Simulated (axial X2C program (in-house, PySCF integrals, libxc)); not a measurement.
**Run report: RfF⁺, relativistic diatomic calculation**

RfF⁺, single determinant with Ω = 0. Computed at this level: B97-3, two-component X2C with atomic mean-field Coulomb and Gaunt terms, Rf dyall-cv3z, F dyall-av3z (cores contracted) (axial X2C program (in-house, PySCF integrals, libxc)).

### The input
```
{"zs": [104, 9], "q": 1, "bas": ["dyall-cv3z", "dyall-av3z"], "levels": ["PBE0", "HF", "B97-3"], "cc": true, "r0": 2.21, "thr": -1.0, "nmax": 90, "npts": 10, "nst": 2, "ntry": 6}
```

The line is the task of a batch: nuclear charges, charge, bases, the levels to run, a first guess of the distance and further settings. This report covers B97-3 with spin-orbit coupling. The log is that of the reference distance 1.865 Å.

The run was one of a batch that the task file lists, launched with:
```bash
python <driver script> task.json out
```

### The program's output
```
two-component X2C + atomic mean field  B97-3
basis functions 276  fitting functions 1237  grid points 5076
iter        total energy     max residual
   1     -38738.770141329     2.58e-01
   2     -38738.771057756     4.42e-03
   3     -38738.771212015     2.47e-02
   4     -38738.771237551     1.33e-03
   5     -38738.771242834     6.93e-03
   6     -38738.771246569     1.08e-03
   7     -38738.771246597     1.43e-04
   8     -38738.771246665     2.24e-04
   9     -38738.771246668     5.21e-05
  10     -38738.771246668     6.35e-06
converged
one-electron -52777.98708554  Coulomb 14449.35232605  exact exchange -166.05178972  xc functional -462.11061537  nuclear repulsion 265.58169942  atomic mean-field constant -47.55578150
```

### The points of the curve

```tsv
R (Å)	E (hartree)	dipole (D; origin at the first atom, positive when the second is positive)	highest filled (eV)	lowest empty (eV)
1.753	−38738.760896	−1.68	−12.74	−8.73
1.809	−38738.768814	−1.94	−12.82	−8.85
1.865	−38738.771247	−2.21	−12.91	−8.98
1.930	−38738.768929	−2.51	−13.02	−9.12
1.996	−38738.762642	−2.80	−13.12	−9.26
```

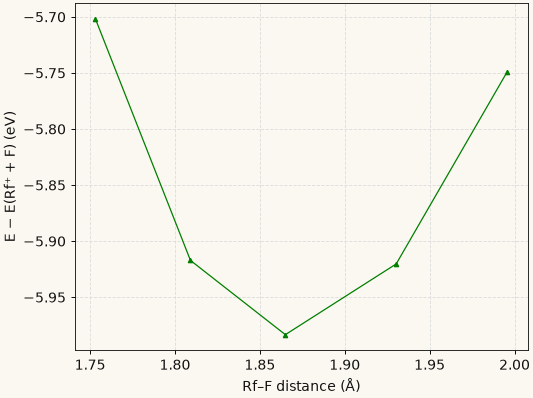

Fig. 1: Energy at 5 bond lengths, for one set of occupations held fixed; the line joins the points. A polynomial of degree 3 through 5 points gives rₑ = 1.867 Å, ωₑ = 735.3 cm⁻¹ and Bₑ = 0.2726 cm⁻¹. The minimum lies 5.98 eV below Rf⁺ + F, each computed as one determinant at the same level.

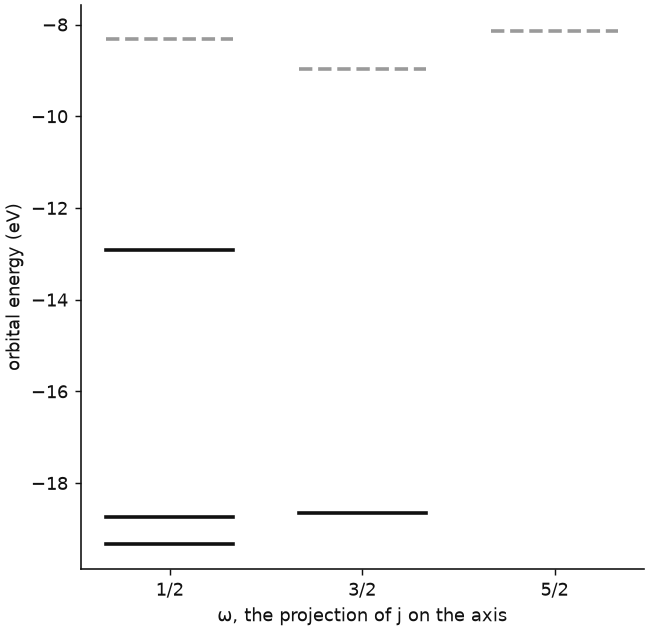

Fig. 2: Orbital energies near the frontier at 1.86 Å, filled (solid) and empty (dashed); the Kramers partners at −ω are degenerate and not drawn. The highest filled spinor (1/2; 66 % Rf s, 14 % Rf d) lies at −12.91 eV, the lowest empty one (3/2; 98 % Rf d) at −8.98 eV.

### Results in brief

```
                 quantity                                                                  value
                  outcome                                                              converged
           bond length rₑ                                                                1.867 Å
                       ωₑ                                                             735.3 cm⁻¹
    energy at the minimum                                                   −38738.77125 hartree
depth below the fragments                                                                5.98 eV
                 hardware  1 thread of AMD EPYC (Zen 5), 64 GiB of memory available, shared host
                wall time                                                                  9.4 s
              peak memory                                                               0.78 GiB
```

### Notes

Caveats: 5 of the 10 points asked for were kept.
